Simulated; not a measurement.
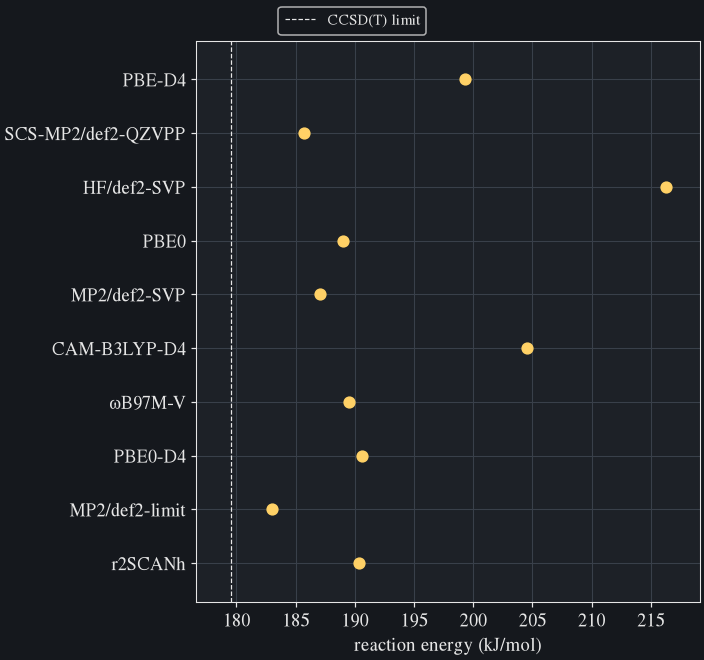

Electronic reaction energy of CH₄OSSn (C[S][Sn][OH]) [singlet] → CH₄OSSn ([OH][SnH]1[CH2][S]1) (SMILES in brackets) at several levels (functionals in def2-TZVPP unless a basis is named), isolated molecules at PBE0-D4 triple-zeta geometries, minima by their frequencies, no zero-point or thermal terms. The line is frozen-core CCSD(T) at the basis limit (MP2 extrapolated from triple and quadruple zeta, plus CCSD(T) less MP2 in a smaller set). No dispersion term is added to PBE0 and r2SCANh. The distance of SCS-MP2/def2-QZVPP, HF/def2-SVP and MP2/def2-SVP to the limit includes basis error. Core potentials past Kr.

What range do the values span, the line included?

From 179.5 kJ/mol (CCSD(T) limit) to 216.3 kJ/mol (HF/def2-SVP).

Give the values.

| level | kJ/mol | less CCSD(T) limit |
| --- | --- | --- |
| PBE-D4 | 199.3 | 19.8 |
| SCS-MP2/def2-QZVPP | 185.7 | 6.1 |
| HF/def2-SVP | 216.3 | 36.7 |
| PBE0 | 189.0 | 9.5 |
| MP2/def2-SVP | 187.0 | 7.5 |
| CAM-B3LYP-D4 | 204.6 | 25.0 |
| ωB97M-V | 189.5 | 9.9 |
| PBE0-D4 | 190.6 | 11.0 |
| MP2/def2-limit | 183.0 | 3.4 |
| r2SCANh | 190.3 | 10.8 |
| CCSD(T) limit | 179.5 | 0.0 |

Caveats: outer-core shells are correlated without core-valence functions, which makes the correlated values less sure; spin-orbit coupling is left out, and with Sn it can shift these values; one conformer of each flexible molecule.
